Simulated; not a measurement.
**1T-TiS2 monolayer in a perpendicular field**

Wanted: the out-of-plane response of the 1T-TiS2 monolayer. A positive field points along +c.

Calculated with an electronic-structure code; plane-wave DFT, PBE-D3(BJ), built-in PAW (set soft_1); PAW set soft_1.

**1. Set-up**

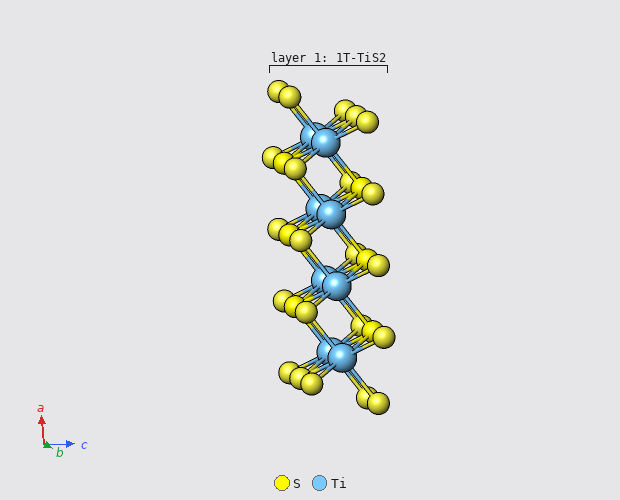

The cell as given, from the side, with the c axis across the page (sulfur yellow, titanium blue). 3×1×1 cells are drawn. Some periodic images of atoms are drawn too.

The cell holds 3 atoms: 2 S and 1 Ti. Its edges and angles: a = 3.410 Å, b = 3.410 Å, c = 37.214 Å, α = 90.0°, β = 90.0°, γ = 120.0°. Vacuum lies along c.

**2. Relaxing the slab**

The starting cell is a guess, so the in-plane lattice and the atoms are relaxed first, with the slab cut off from its images along the normal.

Contents of input.yaml:

```yaml
crystal:
  lattice:
    - [3.41, 0.0, 0.0]
    - [-1.705, 2.9531466269, 0.0]
    - [0.0, 0.0, 37.2138828937]
  atoms:
    - { symbol: S, position: [0.6666666667, 0.3333333333, 0.4581623489] }
    - { symbol: Ti, position: [0.0, 0.0, 0.5] }
    - { symbol: S, position: [0.3333333333, 0.6666666667, 0.5418376511] }
  periodic: [true, true, false]
kpoints:
  mp_grid: { grid: [12, 12, 1] }
hamiltonian:
  xc: pbe
  dispersion: d3bj
  pseudopotentials: { kind: paw, paw: { folder: soft_1 } }
scf:
  occupations: { method: fermi_dirac, width: 0.05 }
  convergence: { dr2_threshold: 1.0e-09 }
relax:
  f_tol: 0.004
  max_steps: 90
  cell: {}
output:
  write_potential: true
  write_density: true
  volumetric_format: npy
```

Command:

```sh
$ dft run input.yaml --threads 2 --pin off --max-ram 3072MiB --backend cpu --events-out ev --progress --plain --runs-dir out
```

Numbers of over 12 decimals in the logs are rounded to 6 here.

What it wrote:

```text
Warning: relax.cell: scf.convergence.dr2_threshold = 1e-9 eV is looser than the 1.74445050681e-10 eV advised for a relaxation that steers and ends on the stress (1e-10 eV for each atom of the cell: 3, times the square of relax.cell.stress_2d_tol = 0.05 N/m over 13.1 Å (the atoms' height at the walk's start and 5 Å past either face), 3.813e-2 GPa, over a crystal's default 0.05). What an SCF threshold leaves in a stress goes as its square root, and in the free energy as the threshold itself, and one threshold admits the most on a small cell: [figures from the program's tests cut] Set scf.convergence.dr2_threshold to 1.74445050681e-10 eV or tighter. [rest of the remark cut]
Engine: dft, aarch64-unknown-linux-gnu
Pseudopotentials: kind: paw
Pseudopotential: S, paw, valence charge 6, recommended cutoff 420 eV (normal), soft_1/S.paw
Pseudopotential: Ti, paw, valence charge 12, recommended cutoff 420 eV (normal), soft_1/Ti.paw
Functional definition: PBE
  parameter kappa = 0.804
  parameter beta = 0.066725
  exchange = pbe_x(kappa = kappa, mu = beta*pi^2/3)
  correlation = pbe_c(beta = beta)
Crystal: 3 atoms, lattice volume = 374.752 Å³
Basis set: ecut = 420 eV, 7349 PW (Γ), exchange–correlation on 48×48×500 points (8 copies of the dense FFT grid, shifted against one another)
Bands: 16, of which v1, the nominal top of the filled ones, is band 12 counted from 1 (11 counted from 0)
Symmetry: 12 space group operations
Space group: P-3m1 (ITA 164), of the structure as read, at distance tolerance 7.2e-5 Å
k-points: 19 of 144
Non-local potential: S, projectors of the file, l = 0: 2, l = 1: 2, l = 2: 1
Non-local potential: Ti, projectors of the file, l = 0: 3, l = 1: 2, l = 2: 3, l = 3: 1
PAW form: soft (Blöchl's): semilocal exchange-correlation on the pseudo side does not see the compensation charge
PAW one-centre angular grid: S, 110 points (default); XC on 64 Gauss nodes
PAW one-centre angular grid: Ti, 590 points (default); XC on 64 Gauss nodes
Initial density: superposition of atomic densities (neutral atoms: chi_scale 0, normalization atom)
Initial wavefunctions: pseudopotential atomic-orbital guess
Functional: x = pbe(κ = 0.804, μ = 0.219515), c = pbe(β = 0.066725)
SCF iter   1: F=—  HF=-4309.213019 eV  |F-HF|=—  |Δ(HF+E_count)|=         —  Δρ=2.98e-2  dr2=4.60e0  ethr=3.10e-3  ⟨swp⟩=16.7  Hψ=3130  notcnv=0
preconditioner: auto → Resta (q_TF=auto, 1.726 Å⁻¹)  ε∞=2.0  [insulator: Δε(μ)=0.712 eV  Ē_g=7.536 eV  σ=0.050 eV  W_gap=1.00  n_scr=20 (ndim 8)  ℏωp=7.7 eV  f_vac=0.800  D(μ)=0.00/eV (n_scr^D=0)  ε∞_Penn≈2.0  vacuum switching on, ρ_ref=4.1e-3 e/Å³]
SCF iter   2: F=—  HF=-4310.136639 eV  |F-HF|=—  |Δ(HF+E_count)|=   9.24e-1  Δρ=6.00e-2  dr2=2.82e1  ethr=3.10e-3  ⟨swp⟩=5.1  Hψ=1071  notcnv=0  recentre
preconditioner: auto → LDOS  [metal: Δε(μ)=0.025 eV  Ē_g=5.554 eV  σ=0.050 eV  W_gap=0.13  n_scr=20 (ndim 8)  ℏωp=7.7 eV  f_vac=0.803  D(μ)=2.93/eV (n_scr^D=14)  β→1.0]
SCF iter   3: F=—  HF=-4308.627608 eV  |F-HF|=—  |Δ(HF+E_count)|=    1.51e0  Δρ=1.98e-2  dr2=2.11e0  ethr=3.10e-3  ⟨swp⟩=4.3  Hψ=986  notcnv=0
SCF iter   4: F=—  HF=-4308.277631 eV  |F-HF|=—  |Δ(HF+E_count)|=   3.50e-1  Δρ=2.22e-3  dr2=2.12e-2  ethr=3.10e-3  ⟨swp⟩=3.5  Hψ=759  notcnv=0
SCF iter   5: F=—  HF=-4308.277818 eV  |F-HF|=—  |Δ(HF+E_count)|=   1.87e-4  Δρ=9.28e-4  dr2=4.13e-3  ethr=8.84e-5  ⟨swp⟩=3.3  Hψ=777  notcnv=0
SCF iter   6: F=—  HF=-4308.277462 eV  |F-HF|=—  |Δ(HF+E_count)|=   3.57e-4  Δρ=3.47e-4  dr2=6.30e-4  ethr=1.72e-5  ⟨swp⟩=2.7  Hψ=542  notcnv=0
SCF iter   7: F=—  HF=-4308.277444 eV  |F-HF|=—  |Δ(HF+E_count)|=   1.72e-5  Δρ=3.30e-5  dr2=8.28e-6  ethr=2.63e-6  ⟨swp⟩=2.4  Hψ=502  notcnv=0
SCF iter   8: F=—  HF=-4308.277438 eV  |F-HF|=—  |Δ(HF+E_count)|=   6.17e-6  Δρ=1.12e-5  dr2=6.05e-7  ethr=3.45e-8  ⟨swp⟩=3.5  Hψ=670  notcnv=0
SCF iter   9: F=—  HF=-4308.277351 eV  |F-HF|=—  |Δ(HF+E_count)|=   8.69e-5  Δρ=1.04e-6  dr2=7.95e-9  ethr=2.52e-9  ⟨swp⟩=3.3  Hψ=616  notcnv=0
SCF iter  10: F=—  HF=-4308.277351 eV  |F-HF|=—  |Δ(HF+E_count)|=   9.57e-9  Δρ=7.21e-7  dr2=2.10e-9  ethr=4.17e-12  ⟨swp⟩=13.7  Hψ=2710  notcnv=0
SCF iter  11: F=-4308.277351 eV  HF=-4308.277351 eV  |F-HF|=1.58e-10  |Δ(HF+E_count)|=  7.12e-10  Δρ=4.43e-8  dr2=2.59e-11  ethr=4.17e-12  ⟨swp⟩=9.9  Hψ=2004  notcnv=0
SCF 1 converged in 11 iterations: F = -4308.277351 eV  dr2 = 2.59e-11
  greatest PAW one-centre occupation: 0.999 electrons in one spin orbital (limit 2), on the Ti atom at site 1 (counted from 0), in its partial waves of l = 0
relax step   1: F+E_penalty+E_count = -4308.27735124 eV  Δ(F+E_penalty+E_count) = +0.000e0 eV  max|allowed force component| = 1.564e0 eV/Å  Δτ_max = 0.0000 Å  P = -4.190 N/m  Ω = 374.752 Å³  fix = [c, alpha, beta]  reactions: c -0.000 N/m  (11 SCF iters, accepted)
Crystal: 3 atoms, lattice volume = 376.245 Å³
Initial density: handed on by an earlier stage of this run
Initial wavefunctions: those handed on with the density
iter 1 solved again at ethr=1.13e-3 eV; its pass at ethr=3.10e-3 eV (dr2=2.71e-1 eV) is discarded
SCF iter   1: F=—  HF=-4308.520944 eV  |F-HF|=—  |Δ(HF+E_count)|=         —  Δρ=5.66e-3  dr2=3.24e-1  ethr=1.13e-3  ⟨swp⟩=1.8  Hψ=3196  notcnv=0
preconditioner: auto → LDOS  [insulator: Δε(μ)=0.485 eV  Ē_g=6.897 eV  σ=0.050 eV  W_gap=0.52  n_scr=20 (ndim 8)  ℏωp=7.7 eV  f_vac=0.821  D(μ)=0.40/eV (n_scr^D=4)  ε∞_Penn≈2.2  β→1.0]
SCF iter   2: F=—  HF=-4308.719255 eV  |F-HF|=—  |Δ(HF+E_count)|=   1.98e-1  Δρ=1.22e-2  dr2=1.61e0  ethr=1.13e-3  ⟨swp⟩=5.9  Hψ=907  notcnv=0  defer=2  recentre
preconditioner: auto → Resta (q_TF=auto, 1.725 Å⁻¹)  ε∞=2.1  [insulator: Δε(μ)=0.613 eV  Ē_g=7.440 eV  σ=0.050 eV  W_gap=1.00  n_scr=20 (ndim 8)  ℏωp=7.7 eV  f_vac=0.819  D(μ)=0.00/eV (n_scr^D=0)  ε∞_Penn≈2.1  vacuum switching on, ρ_ref=4.0e-3 e/Å³  β→0.5]
SCF iter   3: F=—  HF=-4308.472590 eV  |F-HF|=—  |Δ(HF+E_count)|=   2.47e-1  Δρ=1.39e-3  dr2=8.48e-3  ethr=1.13e-3  ⟨swp⟩=4.6  Hψ=914  notcnv=0
SCF iter   4: F=—  HF=-4308.472887 eV  |F-HF|=—  |Δ(HF+E_count)|=   2.97e-4  Δρ=5.25e-4  dr2=1.17e-3  ethr=3.53e-5  ⟨swp⟩=2.9  Hψ=668  notcnv=0
SCF iter   5: F=—  HF=-4308.472830 eV  |F-HF|=—  |Δ(HF+E_count)|=   5.73e-5  Δρ=3.83e-4  dr2=9.14e-4  ethr=4.89e-6  ⟨swp⟩=3.1  Hψ=691  notcnv=0
SCF iter   6: F=—  HF=-4308.472709 eV  |F-HF|=—  |Δ(HF+E_count)|=   1.21e-4  Δρ=8.45e-5  dr2=5.15e-5  ethr=3.81e-6  ⟨swp⟩=2.2  Hψ=394  notcnv=0
SCF iter   7: F=—  HF=-4308.472794 eV  |F-HF|=—  |Δ(HF+E_count)|=   8.45e-5  Δρ=1.93e-5  dr2=2.15e-6  ethr=2.15e-7  ⟨swp⟩=2.9  Hψ=598  notcnv=0
[...]
Crystal: 3 atoms, lattice volume = 370.911 Å³
Basis set: ecut = 420 eV, 7301 PW (Γ), exchange–correlation on 48×48×500 points (8 copies of the dense FFT grid, shifted against one another)
iter 1 solved again at ethr=1.14e-4 eV; its pass at ethr=3.10e-3 eV (dr2=2.73e-2 eV) is discarded
SCF iter   1: F=—  HF=-4308.516950 eV  |F-HF|=—  |Δ(HF+E_count)|=         —  Δρ=1.75e-3  dr2=2.48e-2  ethr=1.14e-4  ⟨swp⟩=2.1  Hψ=2998  notcnv=0
preconditioner: auto → LDOS  [insulator: Δε(μ)=0.389 eV  Ē_g=6.982 eV  σ=0.050 eV  W_gap=0.63  n_scr=20 (ndim 8)  ℏωp=7.7 eV  f_vac=0.813  D(μ)=0.43/eV (n_scr^D=4)  ε∞_Penn≈2.2  β→1.0]
SCF iter   2: F=—  HF=-4308.531798 eV  |F-HF|=—  |Δ(HF+E_count)|=   1.48e-2  Δρ=3.99e-3  dr2=1.51e-1  ethr=1.04e-4  ⟨swp⟩=4.1  Hψ=763  notcnv=0  recentre
SCF iter   3: F=—  HF=-4308.514159 eV  |F-HF|=—  |Δ(HF+E_count)|=   1.76e-2  Δρ=7.95e-4  dr2=4.54e-3  ethr=1.04e-4  ⟨swp⟩=4.3  Hψ=760  notcnv=0
SCF iter   4: F=—  HF=-4308.513880 eV  |F-HF|=—  |Δ(HF+E_count)|=   2.79e-4  Δρ=1.70e-4  dr2=1.63e-4  ethr=1.89e-5  ⟨swp⟩=2.6  Hψ=472  notcnv=0
SCF iter   5: F=—  HF=-4308.513843 eV  |F-HF|=—  |Δ(HF+E_count)|=   3.68e-5  Δρ=7.94e-5  dr2=1.54e-5  ethr=6.77e-7  ⟨swp⟩=3.4  Hψ=580  notcnv=0
SCF iter   6: F=—  HF=-4308.513827 eV  |F-HF|=—  |Δ(HF+E_count)|=   1.64e-5  Δρ=5.33e-5  dr2=8.99e-6  ethr=6.42e-8  ⟨swp⟩=3.2  Hψ=646  notcnv=0
SCF iter   7: F=—  HF=-4308.513829 eV  |F-HF|=—  |Δ(HF+E_count)|=   1.70e-6  Δρ=1.40e-5  dr2=6.52e-7  ethr=3.75e-8  ⟨swp⟩=3.2  Hψ=610  notcnv=0
SCF iter   8: F=—  HF=-4308.513739 eV  |F-HF|=—  |Δ(HF+E_count)|=   8.96e-5  Δρ=2.15e-6  dr2=1.43e-8  ethr=2.72e-9  ⟨swp⟩=3.3  Hψ=654  notcnv=0
SCF iter   9: F=-4308.513739 eV  HF=-4308.513739 eV  |F-HF|=4.01e-10  |Δ(HF+E_count)|=   4.15e-9  Δρ=3.49e-7  dr2=8.40e-10  ethr=4.17e-12  ⟨swp⟩=11.1  Hψ=3006  notcnv=0
SCF 3 converged in 9 iterations: F = -4308.513739 eV  dr2 = 8.40e-10
relax step   3: F+E_penalty+E_count = -4308.51373916 eV  Δ(F+E_penalty+E_count) = -4.104e-2 eV  max|allowed force component| = 5.555e-2 eV/Å  Δτ_max = 0.0663 Å  P = -0.765 N/m  Ω = 370.911 Å³  energy of the carried Pulay correction = +8.908e-5 eV  fix = [c, alpha, beta]  reactions: c -0.000 N/m  (9 SCF iters, accepted)
[...]
relax step   4: F+E_penalty+E_count = -4308.51653188 eV  Δ(F+E_penalty+E_count) = -2.793e-3 eV  max|allowed force component| = 2.426e-2 eV/Å  Δτ_max = 0.0042 Å  P = -0.261 N/m  Ω = 367.388 Å³  energy of the carried Pulay correction = +1.716e-4 eV  fix = [c, alpha, beta]  reactions: c -0.000 N/m  (7 SCF iters, accepted)
[...]
relax step   5: F+E_penalty+E_count = -4308.51688993 eV  Δ(F+E_penalty+E_count) = -3.581e-4 eV  max|allowed force component| = 2.127e-3 eV/Å  Δτ_max = 0.0008 Å  P = -0.004 N/m  Ω = 365.864 Å³  energy of the carried Pulay correction = +2.076e-4 eV  fix = [c, alpha, beta]  reactions: c -0.000 N/m  (7 SCF iters, accepted)
Initial wavefunctions: pseudopotential atomic-orbital guess (no wavefunctions were taken with the density)
iter 1 solved again at ethr=1.89e-7 eV; its pass at ethr=3.10e-3 eV (dr2=4.53e-5 eV) is discarded
SCF iter   1: F=—  HF=-4308.516723 eV  |F-HF|=—  |Δ(HF+E_count)|=         —  Δρ=9.95e-6  dr2=5.48e-8  ethr=1.89e-7  ⟨swp⟩=6.3  Hψ=4554  notcnv=0
preconditioner: auto → LDOS  [insulator: Δε(μ)=0.348 eV  Ē_g=7.006 eV  σ=0.050 eV  W_gap=0.70  n_scr=20 (ndim 8)  ℏωp=7.8 eV  f_vac=0.814  D(μ)=0.45/eV (n_scr^D=4)  ε∞_Penn≈2.2  β→1.0]
SCF iter   2: F=—  HF=-4308.516630 eV  |F-HF|=—  |Δ(HF+E_count)|=   9.26e-5  Δρ=4.75e-6  dr2=7.52e-8  ethr=2.28e-10  ⟨swp⟩=4.5  Hψ=901  notcnv=0
SCF iter   3: F=—  HF=-4308.516630 eV  |F-HF|=—  |Δ(HF+E_count)|=   1.74e-8  Δρ=4.21e-6  dr2=8.61e-8  ethr=2.28e-10  ⟨swp⟩=2.5  Hψ=582  notcnv=0
SCF iter   4: F=—  HF=-4308.516630 eV  |F-HF|=—  |Δ(HF+E_count)|=   1.28e-9  Δρ=1.29e-6  dr2=8.16e-9  ethr=2.28e-10  ⟨swp⟩=3.0  Hψ=514  notcnv=0
SCF iter   5: F=-4308.516630 eV  HF=-4308.516630 eV  |F-HF|=1.21e-9  |Δ(HF+E_count)|=  4.72e-10  Δρ=3.52e-7  dr2=4.69e-10  ethr=4.17e-12  ⟨swp⟩=14.2  Hψ=3172  notcnv=0
SCF 6 converged in 5 iterations: F = -4308.516630 eV  dr2 = 4.69e-10
relax step   6: F+E_penalty+E_count = -4308.51663044 eV  Δ(F+E_penalty+E_count) = +2.595e-4 eV  max|allowed force component| = 2.264e-3 eV/Å  Δτ_max = 0.0000 Å  P = +0.001 N/m  Ω = 365.864 Å³  fix = [c, alpha, beta]  reactions: c +0.000 N/m  stress off target by 7.78e-4 N/m on what of the cell is left free  SCF on the basis re-selected at this cell (its energy is not comparable with the rows above)  (5 SCF iters)
basis re-selected at this cell: Δ(F+E_penalty+E_count) = +2.595e-4 eV, ΔP = +0.005 N/m vs the last step (what re-selecting the basis moved, of the pressure what is left beyond the Pulay correction that the steps carried, after the strain that the cell walked since its last selection, with what the two solves' SCF thresholds leave and, on support functions, any second-order correction that the steps lacked; it is no m [...]
WARN: The output density's exchange-correlation potential varies sharply where the density is thin. Do not read a vacuum level from v_tot or v_xc, or from such a field of the output density. On a cell that repeats whose density bears no net charge and no dipole along the vacuum's axis use v_es (v_loc + v_h of the components); under efield.dipole_correction with no amplitude use v_es + v_field, which holds any externa [...]
SCF converged after 5 iterations
Free energy (F): -4308.516630 eV
Harris-Foulkes:  -4308.516630 eV  (|F-HF|=1.21e-9)
Internal energy: -4308.512778 eV  (E = F + TS)
E sigma→0 (E₀):  -4308.514704 eV
Entropy (-TS):   -0.003852 eV (-1.284 meV/atom)
Fermi energy:    -5.762596 eV
--- Per-component energies (eV) ---
  E_band       = -539.935221
  E_kinetic    = 490.467746
  E_local      = -43670.325679  (includes V_loc(G=0)·N_el)
  E_nonlocal   = 127.978951
  E_hartree    = 21506.978825
  E_xc         = -294.365714
  E_vxc        = -311.332329  (∫ρ·V_xc dr)
  E_paw        = -2257.809914  (= ΣΔE_a)
  E_vpaw       = -190.681389  (= ΣTr[D̂ρ^β])
  E_aug_tail   = -0.000073  (compensation charges beyond the density's cutoff)
  E_ewald      = 19789.395601
  E_disp       = -0.832521  (pairwise vdW)
  E_smearing   = -0.003852  (= −TS)
  E_closure    = -0.000000  (closes the sum)
  Σ components = -4308.516630   (vs F -4308.516630, Δ=0.00e0)
--- Forces (eV/Å), atoms counted from 1 ---
  atom   1  S      0.00000000     0.00000000    -0.00226389
  atom   2  Ti     0.00000000    -0.00000000     0.00000000
  atom   3  S      0.00000000    -0.00000000     0.00226389
  max |Σ_I F_I| component: 4.20e-30 eV/Å
--- 2D stress c σ (N/m, compression-positive) ---
        0.000778       0.000000       0.000000
        0.000000       0.000778       0.000000
        0.000000       0.000000       0.000000
  P = ½ c Tr σ = 0.0008 N/m
--- Band table (eV; the first three rows and the last of 19) ---
  k-point 0: bands = [... 8 lower, -8.4612, -7.2550, -5.6450, -5.6450, -5.2526, -5.2526, -4.6810, -2.0536]
  k-point 1: bands = [... 8 lower, -8.4325, -7.0287, -6.3791, -6.0673, -5.0845, -4.8470, -4.4989, -2.3543]
  k-point 2: bands = [... 8 lower, -8.3676, -7.5375, -6.7695, -6.5615, -5.1687, -4.4186, -4.1979, -2.7794]
  k-point 18: bands = [... 8 lower, -9.8322, -8.4632, -8.2007, -8.2007, -4.4991, -4.0738, -4.0738, -2.4395]
  the weakly bound empty levels are not read free of the cell's end (no_gap_told)
--- Relaxed structure (5 steps of the walk, 5 accepted, 1 SCFs on fresh bases) ---
  F+E_penalty+E_count = -4308.51663044 eV   max|allowed force component| = 2.264e-3 eV/Å   (the final SCF, on the basis selected at the relaxed cell)
  cell:  # Å, volume = 365.8641 Å³
    - [3.369319, 0, 0]
    - [-1.684659, 2.917915, 0]
    - [0, 0, 37.2138828937]
  atoms:
    - { symbol: S, position: [0.666667, 0.333333, 0.461525] }
    - { symbol: Ti, position: [0, 0, 0.5] }
    - { symbol: S, position: [0.333333, 0.666667, 0.538475] }
```

The job ended after 25 s (2 threads of Arm Neoverse V1, shared host; peak memory 0.57 GiB; 49 s of CPU time).

Relaxation path:

| step | energy less that of the first step (eV) | largest force component (eV/Å) | volume (Å³) |
| --- | --- | --- | --- |
| 1 | 0.0000 | 1.5640 | 374.75 |
| 2 | -0.1954 | 0.6447 | 376.25 |
| 3 | -0.2364 | 0.0555 | 370.91 |
| 4 | -0.2392 | 0.0243 | 367.39 |
| 5 | -0.2395 | 0.0021 | 365.86 |
| 6* | -0.2393 | 0.0023 | 365.86 |

Relaxation steps marked * repeat the geometry before them on a plane-wave basis chosen anew for their cell, so energy and pressure can jump there.

The run keeps the 12 symmetry operations that it works with, so distortions that break them were not tested.

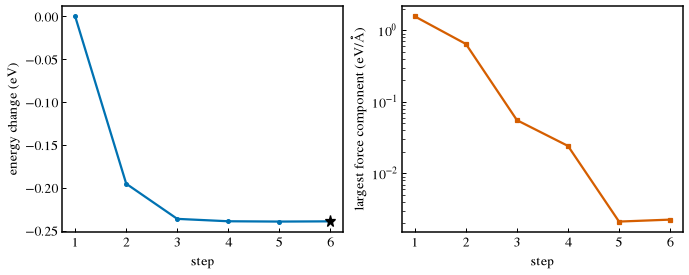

Energy and largest force along the relaxation. Stars mark steps on a basis chosen anew.

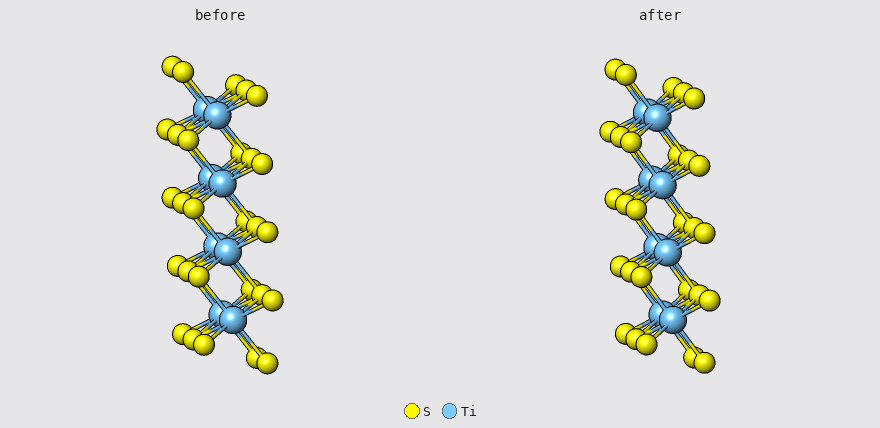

Before and after, at one scale.

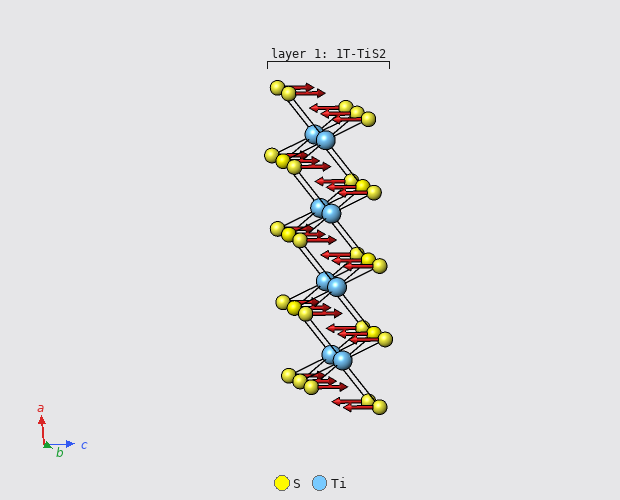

Displacements in the relaxation, exaggerated, measured against the changing cell; the longest in the cell stands for 0.13 Å. 3×1×1 cells are drawn. Some periodic images of atoms are drawn too.

| cell as run | before | after | change |
| --- | --- | --- | --- |
| a (Å) | 3.410 | 3.369 | -1.2 % |
| b (Å) | 3.410 | 3.369 | -1.2 % |

The atoms that moved most (Å, along periodic axes as changes of fractional coordinates times the final cell, across vacuum about the mean position):

| atom | dx | dy | dz | length |
| --- | --- | --- | --- | --- |
| S1 | 0.000 | 0.000 | 0.125 | 0.125 |
| S3 | 0.000 | 0.000 | -0.125 | 0.125 |

The relaxed structure:

```xyz
3
Lattice="3.3693 0.0000 0.0000 -1.6847 2.9179 0.0000 0.0000 0.0000 37.2139" Properties=species:S:1:pos:R:3
S     1.6847    0.9726   17.1752
Ti    0.0000    0.0000   18.6069
S     0.0000    1.9453   20.0387
```

Numbers from this step:

| Property | Result |
| --- | --- |
| energy at zero smearing | -4308.5147 eV |

The lattice constant a goes from 3.410 to 3.369 Å.

(Continued in part 2 of 2.)

[Logs are printed without paths, hosts, clocks, repeated set-up lines and the standing remarks that a program may print on its own settings, such as how far it seeks lower states.]

[Hosts, paths, dates, database ids (printed as entryN), source tags and the programs' standing remarks are cut or masked in the printed files.]

[Maps of the electrostatic potential energy from the program leave out the sawtooth potential of an applied field or a dipole correction, so their vacuum need not be flat; planar profiles and work functions include it.]
